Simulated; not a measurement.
# How many bands does the GW gap of HfS2/HfS2 (1T bilayer) need?

Aim: see how the G0W0 gap of HfS2/HfS2 (1T bilayer) on PBEsol moves with empty bands and screening cutoff, and what each rung costs.

Program: an electronic-structure code. Level of theory: G0W0 on PBEsol, plane waves, PAW; PAW set soft_1. Results are calculated unless marked as measured.

### 1. The structure

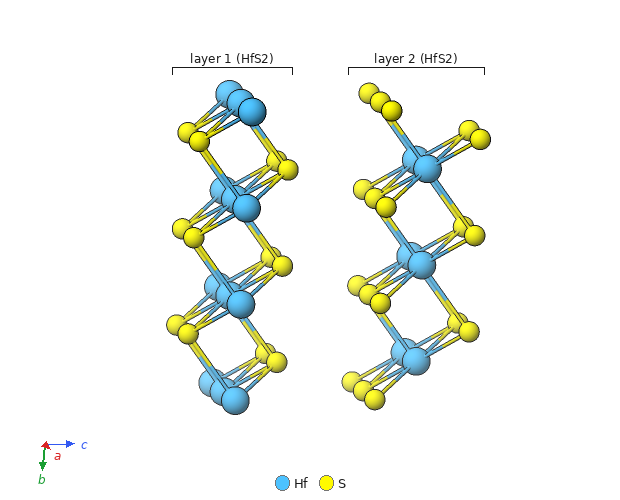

The starting structure, seen from the side, with the c axis across the page (hafnium blue, sulfur yellow). 2×3×1 cells are drawn. Bonds to atoms that aren't drawn are left out. Some periodic images of atoms are drawn too.

The cell holds 6 atoms: 2 Hf and 4 S. Its edges and angles: a = 3.570 Å, b = 3.570 Å, c = 40.500 Å, α = 90.0°, β = 90.0°, γ = 120.0°. Regions: layer 1 (HfS2), 3 atoms (1 Hf and 2 S); layer 2 (HfS2), 3 atoms (1 Hf and 2 S). Vacuum lies along c.

The structure was relaxed with PBEsol-D3(BJ). The runs that relaxed it are not among those shown. Spin-orbit coupling is left out unless a step names it. The Coulomb interaction is cut off across the vacuum.

### 2. 266 empty bands, screening to 41 eV

G0W0 replaces the xc potential by the self-energy, built once from these orbitals. Only a window of levels is corrected, while the sums run over the empty bands that the input names. This step takes PAW set soft_1 files.

File input.yaml:

```yaml
crystal:
  lattice:
    - [3.5703808784, 0.0, 0.0]
    - [-1.7851904392, 3.0920405419, 0.0]
    - [0.0, 0.0, 40.5]
  atoms:
    - { symbol: Hf, position: [0.0, 0.0, 0.4290814333] }
    - { symbol: S, position: [0.3333333333, 0.6666666667, 0.4648810298] }
    - { symbol: S, position: [0.6666666667, 0.3333333333, 0.393216192] }
    - { symbol: Hf, position: [0.3333333333, 0.6666666667, 0.5709185667] }
    - { symbol: S, position: [0.6666666667, 0.3333333333, 0.606783808] }
    - { symbol: S, position: [0.0, 0.0, 0.5351189702] }
  periodic: [true, true, false]
kpoints:
  mp_grid: { grid: [6, 6, 1] }
hamiltonian:
  xc: pbesol
  pseudopotentials: { kind: paw, paw: { folder: soft_1 }, xc_functional: pbe }
scf:
  occupations: { method: fixed }
gw:
  n_empty_bands: 266
  ecut_chi: 41
  qp_bands: [v2, c2]
  qp_kpoints: band_edges
  screening: { model: contour_deformation }
```

Started as:

```sh
> dft run input.yaml --threads 8 --pin off --max-ram 17510MiB --backend cpu --events-out ev --progress --plain --runs-dir out
```

Numbers of over 12 decimals in the logs are rounded to 6 here.

Output:

```text
Engine: dft, aarch64-unknown-linux-gnu
Pseudopotentials: kind: paw
Pseudopotential: Hf, paw, valence charge 26, recommended cutoff 420 eV (normal), soft_1/Hf.paw
Pseudopotential: S, paw, valence charge 6, recommended cutoff 420 eV (normal), soft_1/S.paw
Functional definition: PBEsol
  exchange = pbesol_x
  correlation = pbesol_c
Crystal: 6 atoms, lattice volume = 447.110 Å³
Basis set: ecut = 420 eV, 8637 PW (Γ)
Bands: 46, of which v1, the nominal top of the filled ones, is band 38 counted from 1 (37 counted from 0)
Symmetry: 12 space group operations
Space group: P-3m1 (ITA 164), of the structure as read, at distance tolerance 7.6e-5 Å
k-points: 7 of 36
Non-local potential: Hf, projectors of the file, l = 0: 3, l = 1: 2, l = 2: 2, l = 3: 3
Non-local potential: S, projectors of the file, l = 0: 2, l = 1: 2, l = 2: 1
PAW form: soft (Blöchl's): semilocal exchange-correlation on the pseudo side does not see the compensation charge
PAW frozen core: Hf, regenerated for the run's functional, and the local potential with it (the file was generated under x = pbe(κ = 0.804, μ = 0.219515), c = pbe(β = 0.066725))
PAW frozen core: S, regenerated for the run's functional, and the local potential with it (the file was generated under x = pbe(κ = 0.804, μ = 0.219515), c = pbe(β = 0.066725))
PAW one-centre angular grid: Hf, 590 points (default); XC on 64 Gauss nodes
PAW one-centre angular grid: S, 110 points (default); XC on 64 Gauss nodes
Initial density: superposition of atomic densities (neutral atoms: chi_scale 0, normalization atom)
Initial wavefunctions: pseudopotential atomic-orbital guess
Functional: x = pbesol(κ = 0.804, μ = 0.123457), c = pbesol(β = 0.046)
SCF iter   1: F=—  HF=-34748.147012 eV  |F-HF|=—  |Δ(HF+E_count)|=         —  Δρ=2.69e-2  dr2=4.84e0  ethr=3.10e-3  ⟨swp⟩=7.0  Hψ=1586  notcnv=0  defer=39
preconditioner: auto → Resta (q_TF=auto, 2.031 Å⁻¹)  ε∞=2.4  [insulator: Δε(μ)=1.644 eV  Ē_g=11.560 eV  n_scr=26 (ndim 8)  ℏωp=13.6 eV  f_vac=0.699  ε∞_Penn≈2.4  vacuum switching on, ρ_ref=9.7e-3 e/Å³]
SCF iter   2: F=—  HF=-34746.696776 eV  |F-HF|=—  |Δ(HF+E_count)|=    1.45e0  Δρ=1.05e-2  dr2=5.59e-1  ethr=3.10e-3  ⟨swp⟩=4.1  Hψ=757  notcnv=0  defer=39
SCF iter   3: F=—  HF=-34746.590318 eV  |F-HF|=—  |Δ(HF+E_count)|=   1.06e-1  Δρ=5.15e-3  dr2=1.09e-1  ethr=7.36e-4  ⟨swp⟩=3.4  Hψ=771  notcnv=0  defer=40
SCF iter   4: F=—  HF=-34746.582556 eV  |F-HF|=—  |Δ(HF+E_count)|=   7.76e-3  Δρ=2.34e-3  dr2=1.53e-2  ethr=1.43e-4  ⟨swp⟩=3.6  Hψ=660  notcnv=0  defer=42
SCF iter   5: F=—  HF=-34746.584749 eV  |F-HF|=—  |Δ(HF+E_count)|=   2.19e-3  Δρ=6.00e-4  dr2=5.88e-3  ethr=2.02e-5  ⟨swp⟩=4.1  Hψ=817  notcnv=0  defer=42
SCF iter   6: F=—  HF=-34746.583411 eV  |F-HF|=—  |Δ(HF+E_count)|=   1.34e-3  Δρ=3.24e-4  dr2=2.11e-3  ethr=7.73e-6  ⟨swp⟩=3.9  Hψ=588  notcnv=0  defer=42
SCF iter   7: F=—  HF=-34746.583156 eV  |F-HF|=—  |Δ(HF+E_count)|=   2.55e-4  Δρ=1.21e-4  dr2=7.73e-5  ethr=2.77e-6  ⟨swp⟩=3.4  Hψ=592  notcnv=0  defer=40
SCF iter   8: F=—  HF=-34746.583173 eV  |F-HF|=—  |Δ(HF+E_count)|=   1.74e-5  Δρ=5.12e-5  dr2=1.11e-5  ethr=1.02e-7  ⟨swp⟩=3.4  Hψ=741  notcnv=0  defer=39
SCF iter   9: F=—  HF=-34746.583194 eV  |F-HF|=—  |Δ(HF+E_count)|=   2.06e-5  Δρ=1.42e-5  dr2=1.09e-6  ethr=1.46e-8  ⟨swp⟩=3.0  Hψ=675  notcnv=0  defer=39
SCF iter  10: F=—  HF=-34746.583194 eV  |F-HF|=—  |Δ(HF+E_count)|=   9.31e-8  Δρ=4.68e-6  dr2=1.49e-7  ethr=1.43e-9  ⟨swp⟩=3.1  Hψ=670  notcnv=0  defer=39
SCF iter  11: F=-34746.583194 eV  HF=-34746.583194 eV  |F-HF|=1.78e-9  |Δ(HF+E_count)|=   2.05e-8  Δρ=1.17e-6  dr2=7.14e-9  ethr=1.32e-10  ⟨swp⟩=32.4  Hψ=2053  notcnv=0
SCF 1 converged in 11 iterations: F = -34746.583194 eV  dr2 = 7.14e-9
  greatest PAW one-centre occupation: 0.998 electrons in one spin orbital (limit 2), on the Hf atom at site 3 (counted from 0), in its partial waves of l = 0
NSCF: frozen V_eff on 7 k-points
G₀W₀ screening: q 1/7
[... further progress lines ...]
SCF converged after 11 iterations
Free energy (F): -34746.583194 eV
Harris-Foulkes:  -34746.583194 eV  (|F-HF|=1.78e-9)
Internal energy: -34746.583194 eV  (E = F + TS)
E sigma→0 (E₀):  -34746.583194 eV
Fermi energy:    -6.200678 eV
--- Per-component energies (eV) ---
  E_band       = -1573.283270
  E_kinetic    = 1236.299122
  E_local      = -332532.198411  (includes V_loc(G=0)·N_el)
  E_nonlocal   = 274.889232
  E_hartree    = 165226.150699
  E_xc         = -881.104646
  E_vxc        = -839.305456  (∫ρ·V_xc dr)
  E_paw        = -17523.447731  (= ΣΔE_a)
  E_vpaw       = -165.252049  (= ΣTr[D̂ρ^β])
  E_aug_tail   = 0.000175  (compensation charges beyond the density's cutoff)
  E_ewald      = 149450.078456
  E_core_change = 2.749910  (= ΣΔE_core)
  E_smearing   = -0.000000  (= −TS)
  E_closure    = 0.000000  (closes the sum)
  Σ components = -34746.583194   (vs F -34746.583194, Δ=0.00e0)
--- Band table (eV; the first three rows and the last of 7) ---
  k-point 0: bands = [... 34 lower, -6.3059, -6.3059, -6.2007, -6.2007, -4.3119, -4.3119, -4.2878, -4.2878, ... 4 higher]
  k-point 1: bands = [... 34 lower, -7.0605, -6.9539, -6.8288, -6.5076, -4.5382, -4.3805, -3.5020, -3.4286, ... 4 higher]
  k-point 2: bands = [... 34 lower, -7.4199, -7.3441, -7.2706, -7.1895, -5.1870, -4.8556, -2.5375, -2.4621, ... 4 higher]
  k-point 6: bands = [... 34 lower, -8.2954, -8.2633, -7.8632, -7.8632, -3.4939, -3.4939, -2.8262, -2.6648, ... 4 higher]
--- G₀W₀: contour deformation, 7 samples at zero and on the imaginary axis and 1 off it, 36 q-points, 266 empty bands' worth ---
  eigenvalues of the whole cell's RPA ε∞ on this k-mesh (on a slab, of 1 + 4πα/V) = 1.2299, 4.6219, 4.6219; static W/v taken at q = 0 is 0.390031
  gw.qp_kpoints: band_edges: 4 of 7 stored k-points solved, in 1 pass; an edge of the gap read off the rows below is read off those points alone
    valence top: of the k-points left out ik 4 came nearest to being solved in a further pass, in band 38 (counted from 1, as in the quasiparticle table): it holds the edge there only if its correction is more favourable than any solved in that band by at least 0.685 eV; those differ by 0.111 eV
    conduction bottom: of the k-points left out ik 5 came nearest to being solved in a further pass, in band 39 (counted from 1, as in the quasiparticle table): it holds the edge there only if its correction is more favourable than any solved in that band by at least 1.003 eV; those differ by 0.198 eV
    ik  band        ε_KS         Σx   Σc(E_QP)       V_xc       Z   E_QP_lin       E_QP  E_QP is
     0    37     -6.2007   -18.6893     2.0941   -16.4900  0.7406    -6.3062    -6.3059  root
     0    38     -6.2007   -18.6893     2.0941   -16.4900  0.7406    -6.3062    -6.3059  root
     0    39     -4.3119   -10.8627    -4.2584   -16.1153  0.7422    -3.2788    -3.3177  root
     0    40     -4.3119   -10.8627    -4.2584   -16.1153  0.7422    -3.2788    -3.3177  root
     1    37     -6.8288   -18.1724     2.0209   -16.0384  0.7357    -6.9423    -6.9419  root
     1    38     -6.5076   -18.1740     2.2865   -15.7337  0.7320    -6.6621    -6.6614  root
     1    39     -4.5382   -10.4625    -4.0004   -15.3771  0.7447    -3.5933    -3.6240  root
     1    40     -4.3805   -10.6886    -4.0570   -15.6832  0.7414    -3.4089    -3.4428  root
     2    37     -7.2706   -18.4664     2.3972   -15.8815  0.7299    -7.4593    -7.4583  root
     2    38     -7.1895   -18.1894     2.5674   -15.4111  0.7212    -7.4021    -7.4005  root
     2    39     -5.1870   -10.0839    -3.6282   -14.5394  0.7499    -4.3377    -4.3596  root
     2    40     -4.8556   -10.4945    -3.7666   -15.1433  0.7440    -3.9450    -3.9733  root
     3    37     -7.4262   -18.6159     2.6152   -15.7614  0.7260    -7.6674    -7.6655  root
     3    38     -7.2503   -18.7408     2.5633   -15.9611  0.7301    -7.4682    -7.4667  root
     3    39     -5.4053   -10.2969    -3.4008   -14.4939  0.7495    -4.5890    -4.6091  root
     3    40     -5.0547   -10.5556    -3.6243   -15.0428  0.7443    -4.1657    -4.1918  root
```

Run time: 62 s. Hardware: 8 threads of Arm Neoverse V1, shared host; peak memory 3.3 GiB; 7.8 min of CPU time.

Reading the cycles: dr2 is the Hartree energy of the density residual (eV), the measure of convergence; HF is the Harris–Foulkes estimate of the energy, which meets the free energy F at convergence.

Numbers from this step:

| Item | Value |
| --- | --- |
| bands summed | 304 |
| plane waves in the screening matrix | 241 |
| q-points in the mesh | 36 |
| G0W0 gap on the mesh | 1.697 eV |
| k of the valence top | 0, 0, 0 |
| k of the conduction bottom | 0, -0.5, 0 |
| starting gap on the mesh | 0.7954 eV |
| Z at the valence top | 0.7406 |
| Z at the conduction bottom | 0.7495 |
| least direct G0W0 gap on the computed points | 2.858 eV |

The gap on the mesh goes from 0.80 eV to 1.70 eV, a correction of +0.90 eV. Between the two edge states, bare exchange in place of the xc potential would open the gap by 6.40 eV, and correlation takes back 5.49 eV.

### 3. 659 empty bands, screening to 75 eV

Bands and screening cutoff are moved together, since each hides the error of the other.

input.yaml, as its differences from that of step 2:

```diff
@@ -20,5 +20,6 @@
   occupations: { method: fixed }
+  convergence: { dr2_threshold: 1.0e-10 }
 gw:
-  n_empty_bands: 266
-  ecut_chi: 41
+  n_empty_bands: 659
+  ecut_chi: 75.0
   qp_bands: [v2, c2]
```

Output:

```text
[...]
Crystal: 6 atoms, lattice volume = 447.110 Å³
Basis set: ecut = 420 eV, 8637 PW (Γ)
Bands: 46, of which v1, the nominal top of the filled ones, is band 38 counted from 1 (37 counted from 0)
[... 1 set-up line as in the run before ...]
[...]
k-points: 7 of 36
[...]
SCF iter   1: F=—  HF=-34748.147012 eV  |F-HF|=—  |Δ(HF+E_count)|=         —  Δρ=2.69e-2  dr2=4.84e0  ethr=3.10e-3  ⟨swp⟩=7.0  Hψ=1586  notcnv=0  defer=39
[...]
SCF iter  14: F=-34746.583194 eV  HF=-34746.583194 eV  |F-HF|=4.37e-11  |Δ(HF+E_count)|=  1.38e-10  Δρ=7.18e-8  dr2=2.50e-11  ethr=1.00e-12  ⟨swp⟩=33.0  Hψ=2054  notcnv=0
SCF 1 converged in 14 iterations: F = -34746.583194 eV  dr2 = 2.50e-11
[...]
NSCF: frozen V_eff on 7 k-points
G₀W₀ screening: q 1/7
[... further progress lines ...]
SCF converged after 14 iterations
Free energy (F): -34746.583194 eV
[...]
Internal energy: -34746.583194 eV  (E = F + TS)
E sigma→0 (E₀):  -34746.583194 eV
Fermi energy:    -6.200649 eV
[...]
--- Band table (eV; the first three rows and the last of 7) ---
  k-point 0: bands = [... 34 lower, -6.3059, -6.3059, -6.2006, -6.2006, -4.3118, -4.3118, -4.2878, -4.2878, ... 4 higher]
  k-point 1: bands = [... 34 lower, -7.0605, -6.9538, -6.8288, -6.5076, -4.5382, -4.3804, -3.5020, -3.4286, ... 4 higher]
  k-point 2: bands = [... 34 lower, -7.4199, -7.3441, -7.2706, -7.1895, -5.1869, -4.8555, -2.5375, -2.4620, ... 4 higher]
  k-point 6: bands = [... 34 lower, -8.2954, -8.2632, -7.8632, -7.8632, -3.4939, -3.4939, -2.8261, -2.6647, ... 4 higher]
[...]
bands read: the sum over 697 bands ends inside a degenerate multiplet in 1 slot, whose members it reads at an even weight; the widest, k=6: bands 697 to 698 (counted from 1) at 1/2 each
[...]
0    37     -6.2006   -18.6893     1.7938   -16.4900  0.7322    -6.6108    -6.6062  root
     0    38     -6.2006   -18.6893     1.7938   -16.4900  0.7322    -6.6108    -6.6062  root
     0    39     -4.3118   -10.8627    -4.5035   -16.1153  0.7364    -3.5423    -3.5627  root
     0    40     -4.3118   -10.8627    -4.5035   -16.1153  0.7364    -3.5423    -3.5627  root
     1    37     -6.8288   -18.1724     1.7438   -16.0384  0.7281    -7.2239    -7.2190  root
     1    38     -6.5076   -18.1740     2.0119   -15.7337  0.7234    -6.9417    -6.9360  root
     1    39     -4.5382   -10.4625    -4.2345   -15.3771  0.7390    -3.8421    -3.8581  root
     1    40     -4.3804   -10.6886    -4.2965   -15.6832  0.7356    -3.6650    -3.6823  root
[...]
3    37     -7.4262   -18.6159     2.3553   -15.7614  0.7185    -7.9346    -7.9253  root
     3    38     -7.2503   -18.7408     2.2934   -15.9611  0.7226    -7.7447    -7.7365  root
     3    39     -5.4052   -10.2969    -3.6170   -14.4939  0.7439    -4.8159    -4.8254  root
     3    40     -5.0547   -10.5556    -3.8546   -15.0428  0.7384    -4.4094    -4.4220  root
```

Wall time 5.2 min (8 threads); peak memory 8.7 GiB; 39 min of CPU time.

Numbers from this step:

```
bands summed                                 : 697
plane waves in the screening matrix          : 711
q-points in the mesh                         : 36
G0W0 gap on the mesh                         : 1.781 eV
k of the valence top                         : 0, 0, 0
k of the conduction bottom                   : 0, -0.5, 0
starting gap on the mesh                     : 0.7954 eV
Z at the valence top                         : 0.7322
Z at the conduction bottom                   : 0.7439
least direct G0W0 gap on the computed points : 2.911 eV
```

Against the run with 6×6×1 mesh, 266 empty bands, screening to 41 eV, PAW set soft_1 files, the gap moves by +0.08 eV.

### 4. Convergence and cost

Times are wall times on 8 threads of Arm Neoverse V1, shared host, good to a factor of about two.

```csv
mesh,files,frequency,bands summed,cutoff (eV),start (eV),G0W0 (eV),time,host memory (GiB)
6×6×1,PAW set soft_1,contour deformation,304,41,0.795,1.697,62 s,3.3
6×6×1,PAW set soft_1,contour deformation,697,75,0.795,1.781,5.2 min,8.7
```

How the two edges are built up, in eV (the quasiparticle level is the starting level plus Σx plus Σc less Vxc):

```csv
run,edge,start,Σx,Σc,Vxc,Z,QP
304 bands,valence top,-6.20,-18.69,2.09,-16.49,0.74,-6.31
304 bands,conduction bottom,-5.41,-10.30,-3.40,-14.49,0.75,-4.61
697 bands,valence top,-6.20,-18.69,1.79,-16.49,0.73,-6.61
697 bands,conduction bottom,-5.41,-10.30,-3.62,-14.49,0.74,-4.83
```

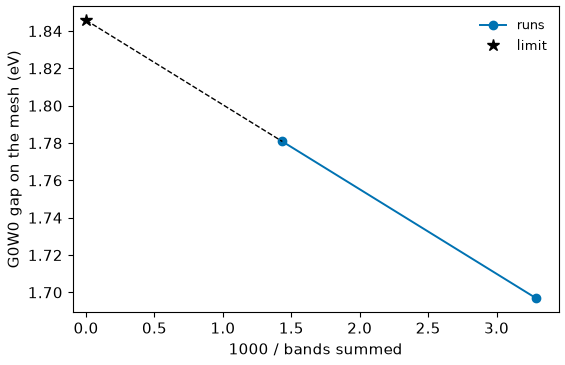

The gap against one over the number of bands; the dashed line carries the two highest rungs to the limit.

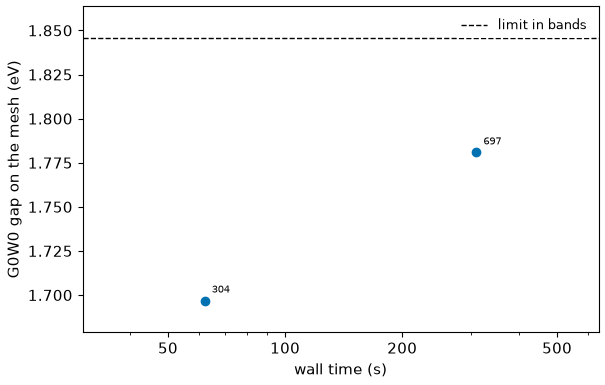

Result against wall time.

### 5. Outcome

```json
{
  "304 bands, 41 eV": "1.697 eV",
  "697 bands, 75 eV": "1.781 eV",
  "estimated limit in bands and cutoff": "1.85 eV",
  "mesh and start": "6×6×1, PBEsol"
}
```

What this shows: A line in one over the bands through the two rungs gives 1.85 eV, +0.06 eV from the top rung; with two points alone it is an unchecked estimate. The rungs stand 0.15 eV (304 bands) and 0.06 eV (697 bands) from it. From 304 to 697 bands the gap moves by +0.08 eV while the time grows 5.0-fold. Σc changes by −0.30 eV at the valence top and −0.22 eV at the conduction bottom, so the levels themselves move more than the gap between them. The mesh in the plane is coarse for a sheet; gap and any exciton binding can still move on denser ones. The many-body steps are scalar-relativistic: spin-orbit coupling is not in them.

[Paths, hosts, dates, memory and timing lines, banners, echoed tables and standing remarks are left out of the program output.]

[Logs are printed without paths, hosts, clocks, repeated set-up lines and the standing remarks that a program may print on its own settings, such as how far it seeks lower states.]

[Runs of the session that timed out or met a known fault of the program may be left out.]

[Cells called generated may have been cut or substituted from an entry of the Crystallography Open Database or the Materials Project.]

[Hosts, paths, dates, database ids (printed as entryN), source tags and the programs' standing remarks are cut or masked in the printed files.]
